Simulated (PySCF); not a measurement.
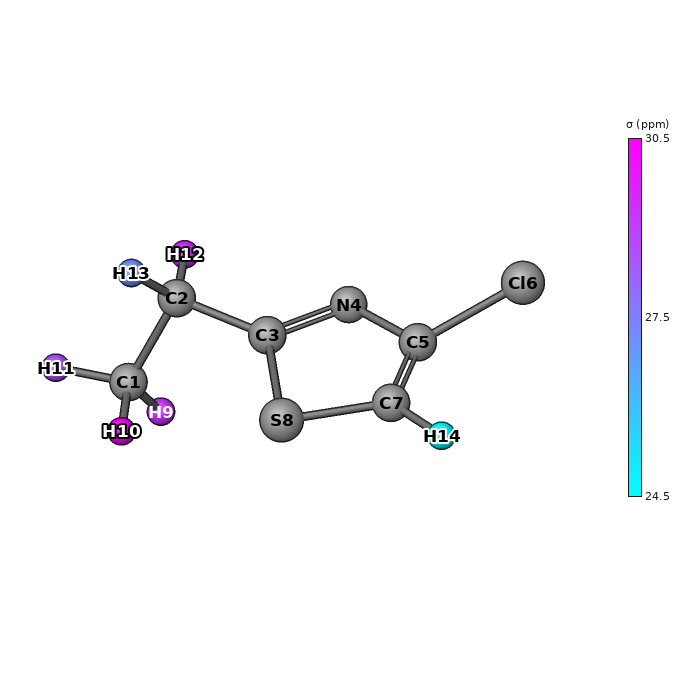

Atoms are coloured by their isotropic NMR shieldings (H only, the others grey). Geometry: a frame of a GFN2-xTB molecular-dynamics simulation, not a minimum. Properties computed with GIAO PBE0/pcSseg-1 NMR shielding, non-relativistic, gas phase (PySCF 2.14.0).

List the isotropic NMR shieldings of the H atoms.

```
atom  σ (ppm)
  H9    29.26
 H10    30.45
 H11    28.49
 H12    29.46
 H13    27.18
 H14    24.59
```

Run time: the PBE0/pcSseg-1 NMR shielding run behind this (14 atoms in its input) took 77 s of wall time on one thread (processor not recorded).
